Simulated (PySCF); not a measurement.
## C₃H₈BNS: one change and its effect

System: C₃H₈BNS, SMILES C=CSCBN.
Method of run 1: GIAO PBE0/STO-3G NMR shielding, non-relativistic, gas phase (PySCF 2.14.0).

The geometry comes from this level: PBE0-D3(BJ)/def2-SVP. Text and figures count atoms from 1; the logs count them from 0 in places.

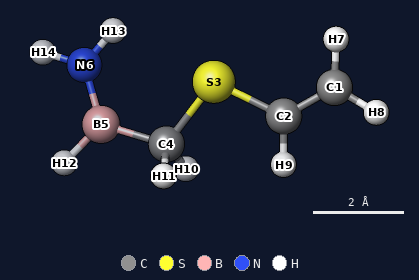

**Figure 1.** The structure as given in the input (ball-and-stick view, seen at a tilt; atoms are numbered from 1 in the order of the input). Bond lengths as drawn: B–C 1.58 Å, B–H 1.21 Å, B–N 1.39 Å, C–C 1.34 Å, C–H 1.09 to 1.10 Å, C–S 1.75 to 1.81 Å and H–N 1.01 Å.

### Input file, run 1
```
{"job": {"kind": "nmr", "xc": "PBE0", "basis": "STO-3G", "pop": true}, "charge": 0, "multiplicity": 1}
C      3.033150     1.092140     0.105418
C      2.006462     0.239583     0.185518
S      0.322677     0.710908     0.263578
C     -0.517513    -0.888532     0.308584
B     -2.089281    -0.767569     0.178844
N     -2.731520     0.435805    -0.075021
H      2.890858     2.175944     0.076857
H      4.057224     0.714539     0.067433
H      2.179577    -0.842381     0.213793
H     -0.162728    -1.525120    -0.521456
H     -0.274580    -1.422057     1.243616
H     -2.760619    -1.770652     0.293099
H     -2.233226     1.309895    -0.201408
H     -3.735024     0.516054    -0.168326
```

The first line tells a small driver script what to run in PySCF; the rest is the geometry in Å.

Launched with:
```bash
OMP_NUM_THREADS=1 python <driver script> task.json out
```

Hardware: 1 CPU thread, shared host.

### Output (run 1)
```
coarse grid: 11992 points
cycle   1  E = -589.7164918563  dE =  3.927e-01  |g| = 3.291e-01  |ddm| = 4.760e+00
cycle   2  E = -589.7160180167  dE =  4.738e-04  |g| = 3.557e-01  |ddm| = 8.559e-01
cycle   3  E = -589.7518358403  dE = -3.582e-02  |g| = 6.620e-02  |ddm| = 4.790e-01
cycle   4  E = -589.7531558443  dE = -1.320e-03  |g| = 2.372e-02  |ddm| = 1.119e-01
cycle   5  E = -589.7533194831  dE = -1.636e-04  |g| = 6.734e-03  |ddm| = 3.680e-02
cycle   6  E = -589.7533334299  dE = -1.395e-05  |g| = 1.236e-03  |ddm| = 9.433e-03
cycle   7  E = -589.7533338941  dE = -4.642e-07  |g| = 2.813e-04  |ddm| = 2.041e-03
final grid: 110552 points
cycle   8  E = -589.7360460228  dE = -7.415e-06  |g| = 4.891e-03  |ddm| = 1.666e-02
cycle   9  E = -589.7360469315  dE = -9.087e-07  |g| = 4.652e-03  |ddm| = 1.456e-02
cycle  10  E = -589.7360544241  dE = -7.493e-06  |g| = 2.369e-04  |ddm| = 7.255e-03
cycle  11  E = -589.7360544453  dE = -2.123e-08  |g| = 2.741e-05  |ddm| = 3.953e-04
cycle  12  E = -589.7360544454  dE = -5.252e-11  |g| = 2.450e-05  |ddm| = 6.986e-05
converged SCF energy = -589.7360544454

GIAO shielding tensors (ppm)
atom      isotropic    diamagn.    paramagn.     s11        s22        s33       span
  0 C      139.417     252.960    -113.543     53.765    151.692    212.795    159.030
  1 C      112.681     257.026    -144.345     28.625    115.736    193.681    165.056
  2 S      681.606    1046.126    -364.519    561.926    696.597    786.296    224.370
  3 C      209.434     247.869     -38.435    197.622    201.991    228.690     31.068
  4 B       89.413     197.040    -107.627     53.435     73.218    141.585     88.150
  5 N      235.398     311.945     -76.547    167.524    253.913    284.758    117.234
  6 H       28.173      31.440      -3.267     25.656     25.931     32.933      7.277
  7 H       27.921      29.267      -1.345     25.138     26.140     32.485      7.347
  8 H       27.183      33.152      -5.968     24.073     26.079     31.398      7.326
  9 H       31.475      32.811      -1.335     25.897     29.763     38.767     12.870
 10 H       31.232      31.886      -0.654     25.727     29.281     38.686     12.959
 11 H       28.045      29.957      -1.912     26.742     27.562     29.831      3.088
 12 H       28.301      31.191      -2.890     21.755     29.607     33.540     11.786
 13 H       28.271      27.987       0.284     23.105     24.997     36.712     13.607
```

The input of run 2 differs as follows (lines with − go, lines with + come):
```diff
-"basis": "STO-3G"
+"basis": "6-311+G(2d,p)"
```

Predict how the results change.

The total energy of run 2 is 4327.4 kcal/mol lower, which measures the change of settings and not a stability. The HOMO goes from −3.12 to −6.04 eV. The LUMO goes from 4.02 to −0.07 eV. The dipole moment goes from 1.76 to 1.13 D. Of all shieldings, the largest change is that of S3, by −197.0 ppm. Diffuse functions give room to the loosely bound empty orbitals, which lowers the LUMO. The SCF takes 14 iterations against 12. The basis functions go from 42 to 218.

### Output (run 2)
```
coarse grid: 11992 points
cycle   1  E = -596.5912856532  dE =  5.026e-01  |g| = 4.505e-01  |ddm| = 3.278e+00
cycle   2  E = -596.5785089538  dE =  1.278e-02  |g| = 5.113e-01  |ddm| = 8.179e-01
cycle   3  E = -596.6384138302  dE = -5.990e-02  |g| = 8.610e-02  |ddm| = 4.454e-01
cycle   4  E = -596.6399179736  dE = -1.504e-03  |g| = 4.054e-02  |ddm| = 1.277e-01
cycle   5  E = -596.6403219347  dE = -4.040e-04  |g| = 1.039e-02  |ddm| = 3.959e-02
cycle   6  E = -596.6403462745  dE = -2.434e-05  |g| = 2.898e-03  |ddm| = 1.055e-02
cycle   7  E = -596.6403480481  dE = -1.774e-06  |g| = 9.181e-04  |ddm| = 3.473e-03
final grid: 110552 points
cycle   8  E = -596.6321438314  dE = -3.939e-05  |g| = 1.051e-02  |ddm| = 6.976e-02
cycle   9  E = -596.6321273747  dE =  1.646e-05  |g| = 1.312e-02  |ddm| = 2.036e-02
cycle  10  E = -596.6321682572  dE = -4.088e-05  |g| = 8.786e-04  |ddm| = 1.267e-02
cycle  11  E = -596.6321684298  dE = -1.726e-07  |g| = 4.414e-04  |ddm| = 1.344e-03
cycle  12  E = -596.6321684776  dE = -4.778e-08  |g| = 1.012e-04  |ddm| = 4.530e-04
cycle  13  E = -596.6321684802  dE = -2.635e-09  |g| = 2.451e-05  |ddm| = 1.598e-04
cycle  14  E = -596.6321684803  dE = -1.315e-10  |g| = 8.903e-06  |ddm| = 3.803e-05
converged SCF energy = -596.6321684803

GIAO shielding tensors (ppm)
atom      isotropic    diamagn.    paramagn.     s11        s22        s33       span
  0 C       75.425     260.032    -184.606    -33.987     94.244    166.019    200.006
  1 C       39.535     250.503    -210.968    -67.076     56.184    129.497    196.573
  2 S      484.642    1056.965    -572.324    305.026    430.588    718.310    413.284
  3 C      156.913     245.347     -88.434    139.670    150.634    180.435     40.764
  4 B       64.036     190.208    -126.171     24.398     49.432    118.279     93.881
  5 N      153.250     318.304    -165.055     51.533    184.353    223.863    172.330
  6 H       26.303      33.859      -7.556     23.379     24.962     30.567      7.189
  7 H       26.432      29.907      -3.476     23.219     25.349     30.726      7.507
  8 H       24.833      28.721      -3.888     22.478     22.694     29.327      6.848
  9 H       28.997      30.219      -1.222     24.450     27.610     34.931     10.482
 10 H       28.701      29.976      -1.275     23.644     27.420     35.040     11.396
 11 H       26.310      28.520      -2.210     25.206     25.974     27.751      2.545
 12 H       27.481      33.567      -6.086     21.527     29.103     31.813     10.286
 13 H       27.650      28.637      -0.987     23.243     24.934     34.775     11.532
```

### The two runs side by side

```tsv
quantity	run 1	run 2
outcome	converged	converged
total energy (hartree)	−589.736054	−596.632168
HOMO (eV)	−3.12	−6.04
LUMO (eV)	4.02	−0.07
dipole moment (D)	1.76	1.13
shielding of C1 (ppm)	139.4	75.4
shielding of C2 (ppm)	112.7	39.5
shielding of S3 (ppm)	681.6	484.6
shielding of C4 (ppm)	209.4	156.9
shielding of B5 (ppm)	89.4	64.0
shielding of N6 (ppm)	235.4	153.2
shielding of H11 (ppm)	31.2	28.7
SCF iterations	12	14
basis functions	42	218
wall time (shared host)	5.5 s	39 s
```

Hardware used for the timed runs behind this: one thread of Arm Neoverse N1. The machines were shared with other jobs.
